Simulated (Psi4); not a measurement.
# PBE/def2-QZVPD (density fitting, sweep point 6) run of ClH2MgN (SMILES [NH2][Mg][Cl])

Aim: the energy change on altering one bond length of ClH2MgN at PBE/def2-QZVPD (density fitting, sweep point 6), from 2 runs. 

The results are computed with Psi4 1.11.

### 1 The molecule

The species is ClH2MgN (5 atoms), typed as a singlet with charge 0. As SMILES, `[NH2][Mg][Cl]`. Geometry: relaxed at PBE0-D4/def2-TZVP.

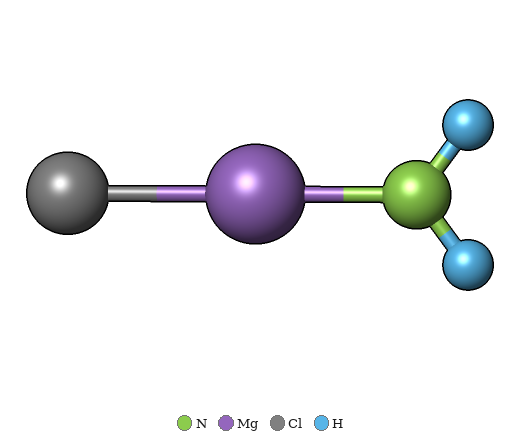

The structure, seen from a chosen angle (nitrogen green, magnesium purple, chlorine grey, hydrogen blue).

### 2 The energy at PBE/def2-QZVPD (density fitting, sweep point 6)

The input, job.inp:

```
memory 1600 MB

molecule {
  N     -1.16728383     1.02914485    -0.84017224
  Mg     1.18013396    -1.06164814     0.78990552
  Cl     3.91607945    -3.49750511     2.68964719
  H     -1.48853727     2.87068296    -0.46884105
  H     -2.34609498     0.52024160    -2.24877409
  units au
  symmetry c1
}

set {
  basis def2-QZVPD
  puream true
  scf_type df
  dft_radial_points 99
  dft_spherical_points 590
}

energy('pbe')
print_variables()
```

Launch:

```sh
$ psi4 job.inp job.out -n 1
```

job.out:

```text
Psi4 1.11 release

   => Loading Basis Set <=

    Name: DEF2-QZVPD
    Role: ORBITAL
    Keyword: BASIS

         ---------------------------------------------------------
                                   SCF
                              RKS Reference
                        1 Threads,   1525 MiB Core
         ---------------------------------------------------------

  ==> Geometry <==

    Molecular point group: c1
    Full point group: C1

    Geometry (in Bohr), charge = 0, multiplicity = 1:

[... 86 lines left out ...]
    Weights Tolerance      =       1.00E-15
[... 58 lines left out ...]
   @DF-RKS iter   2:  -712.23036581305473    3.16172e+00   7.73664e-03 ADIIS/DIIS
[... 3 lines left out ...]
   @DF-RKS iter   6:  -716.01530645715832   -2.36246e-03   1.18841e-04 ADIIS/DIIS
[... 3 lines left out ...]
   @DF-RKS iter  10:  -716.01576245490094   -1.05732e-07   2.81791e-07 DIIS
[... 38 lines left out ...]
    Nuclear Repulsion Energy =            105.0391133562773973
[... 3 lines left out ...]
    Empirical Dispersion Energy =           0.0000000000000000
[... 17 lines left out ...]
 Dipole Y            :         -3.7545805            4.2572598            0.5026792
[... 25 lines left out ...]
  "SCF TOTAL ENERGY"            =>    -716.015762454901
[... 5 lines left out ...]
  Array Variable Map:
  ----------------------------------------------------------------------------
  "CURRENT DIPOLE"              =>      -0.565544247268 ... -0.391967162848 1 by 3
  "SCF DIPOLE"                  =>      -0.565544247268 ... -0.391967162848 1 by 3
  "SCF TOTAL ENERGIES"          =>    -715.344746265792 ... -716.015762454901 1 by 11

    Psi4 run time: 0:00:31.20
```

Run time: 33 s. Hardware: 1 thread of AMD EPYC 7R43 (Zen 3), shared host; peak memory 1.2 GiB.

### 3 The distorted shape

The input, input.in:

```
memory 1.6 GB

molecule m {
  0 1
  N     -0.91027541    -0.44412154    -1.13724474
  Mg     1.43714239    -2.53491453     0.49283301
  Cl     4.17308787    -4.97077150     2.39257469
  H     -1.48853727     2.87068296    -0.46884105
  H     -2.08908656    -0.95302479    -2.54584659
  units au
  symmetry c1
}

set {
  basis                def2-QZVPD
  reference            rks
  puream               true
  scf_type             df
  dft_radial_points    99
  dft_spherical_points 590
}

energy_value, wavefunction = energy("pbe", return_wfn=True)
print_variables()
```

Launch:

```sh
$ psi4 -i input.in -o input.out -n 1
```

input.out:

```text
Psi4 1.11 release

   => Loading Basis Set <=

    Name: DEF2-QZVPD
    Role: ORBITAL
    Keyword: BASIS

         ---------------------------------------------------------
                                   SCF
                              RKS Reference
                        1 Threads,   1525 MiB Core
         ---------------------------------------------------------

  ==> Geometry <==

    Molecular point group: c1
    Full point group: C1

    Geometry (in Bohr), charge = 0, multiplicity = 1:

[... 141 lines left out ...]
                           Total Energy        Delta E     RMS |[F,P]|
[... 5 lines left out ...]
   @DF-RKS iter   4:  -715.52092906427106   -1.91744e+00   2.76670e-03 DIIS/ADIIS
[... 4 lines left out ...]
   @DF-RKS iter   9:  -715.88265144102377   -3.78374e-04   4.55348e-05 DIIS
[... 4 lines left out ...]
  Energy and wave function converged.
[... 39 lines left out ...]
    Two-Electron Energy =                 429.1944340567670224
[... 18 lines left out ...]
 Dipole X            :          4.3927300           -4.9082145           -0.5154846
[... 26 lines left out ...]
  "SCF TOTAL ENERGY"            =>    -715.882720435865
[... 5 lines left out ...]
  Array Variable Map:
  ----------------------------------------------------------------------------
  "CURRENT DIPOLE"              =>      -0.515484563030 ... -0.376732743594 1 by 3
  "SCF DIPOLE"                  =>      -0.515484563030 ... -0.376732743594 1 by 3
  "SCF TOTAL ENERGIES"          =>    -715.176778701841 ... -715.882720435865 1 by 14

    Psi4 run time: 0:00:46.59
```

Wall time 48 s (1 thread of AMD EPYC 7R43 (Zen 3), shared host); peak memory 1.1 GiB.

### 4 Results

At PBE/def2-QZVPD (density fitting, sweep point 6):

| quantity | value |
| --- | --- |
| first shape: total energy | -716.01576 Eh |
| first shape: dipole moment | 2.17 D |
| first shape: HOMO energy | -5.38 eV |
| first shape: LUMO energy | -2.02 eV |
| first shape: HOMO–LUMO gap | 3.36 eV |
| distorted shape: total energy | -715.88272 Eh |
| distorted shape: dipole moment | 1.93 D |
| distorted shape: HOMO energy | -5.36 eV |
| distorted shape: LUMO energy | -3.81 eV |
| distorted shape: HOMO–LUMO gap | 1.55 eV |
| energy change with the N1–H4 bond stretched from 1.009 to 1.815 Å | 3.620 eV |

**Reading.** One bond (distorted shape) is far stretched, which a spin-restricted single reference describes badly; a broken-symmetry solution may lie lower. With the N1–H4 bond stretched from 1.009 to 1.815 Å the energy rises by 3.62 eV (349 kJ/mol). The first shape isn't relaxed at this level, so the change isn't measured from a minimum. A restricted reference can't describe the breaking bond well at this length.
